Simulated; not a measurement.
# Electron bands of CF

A single layer of CF with a hexagonal cell, 3.2 Å from its lowest to its highest nuclei, a = 2.606 Å in the plane. The bands below were computed with PBE (a plane-wave cutoff of 420 eV and 9 × 9 × 1 k-points). Dots are the computed points. Zero is the top of the valence band.

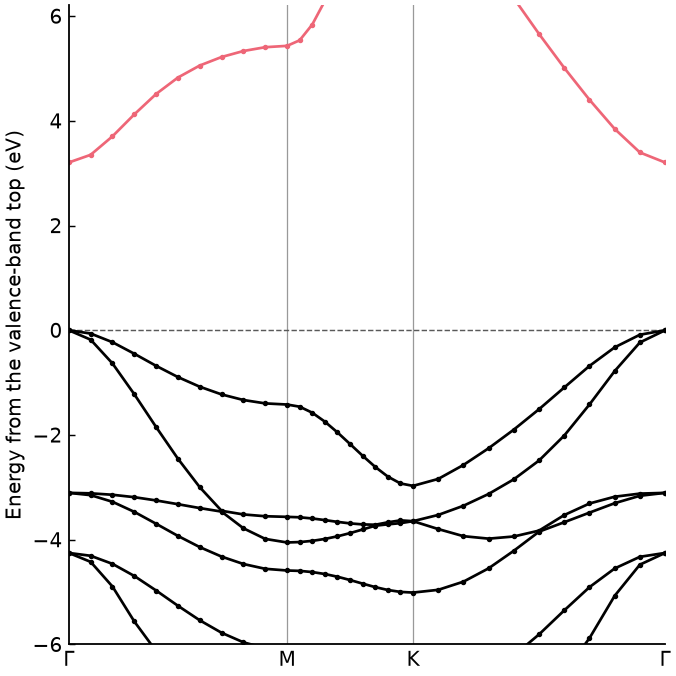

Both band edges lie at Γ on this path. The smallest gap on the path, 3.20 eV, is a vertical one to within 0.01 eV. PBE as a rule gives too small a gap, so the measured one is probably larger.

Measured cost: 6.5 s on 1 × NVIDIA H100 80GB HBM3 (shared by up to 6 runs) with 3 threads of AMD EPYC 7R13 (Zen 3), shared host (SCF and bands, PBE, CF, 4 atoms, k-mesh 9×9×1, cutoff 420 eV).
